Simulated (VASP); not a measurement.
# LiTi: what the fields show

```yaml
crystal:
  lattice:
    - [3.63898, 0.00000, 0.00000]
    - [0.00000, 3.63898, 0.00000]
    - [0.00000, 0.00000, 23.80000]
  atoms:
    - { symbol: Li, position: [0.00000, 0.00000, 0.29412] }
    - { symbol: Ti, position: [0.50000, 0.50000, 0.29412] }
```

The calculation used VASP, Kohn-Sham DFT of a periodic cell, PBE, VASP PAW PBE potentials, recommended.

The density is the valence pseudo-density of a PAW calculation; it isn't the true density close to the nuclei.

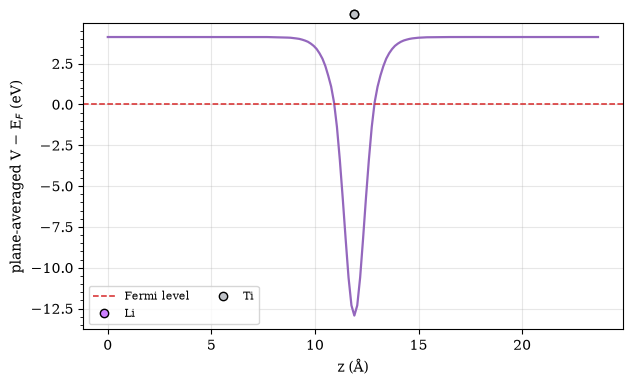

Figure 1. Plane average of the electrostatic potential energy of an electron across the slab. Circles mark the heights of the atoms.

How far above the Fermi level of the calculation is the vacuum level?

4.1 eV.

What are the slab's thickness and the vacuum gap?

The outermost nuclei are 0.0 Å apart, in 1 atomic plane; the rest of the cell's height, 23.8 Å, is vacuum.

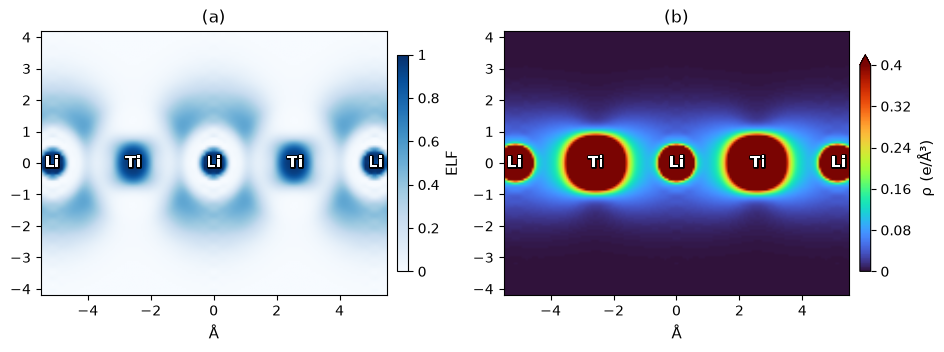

Figure 2. (a) electron localisation function; (b) valence electron density on the (11̄0) plane of the calculation cell, a cut from vacuum to vacuum.

Describe what can be read from this map.

- Atoms in the plane: Li and Ti.
- Li–Ti (2.57 Å): ρ is about 0.14 e/Å³ halfway; the ELF is about 0.10 at the midpoint (no shared electron pair shows on this line).
- The density dies away to nearly zero in the vacuum.
- The features right at Ti lie inside the PAW spheres, where the map follows smoothed inner orbitals and isn't to be read closely.

Cost: the VASP run behind this took 39 s on one MPI rank of Intel Xeon 6975P-C (Granite Rapids). Launch command: `mpirun -np 1 vasp_std > vasp.out`. The host was shared, so the time is rough.
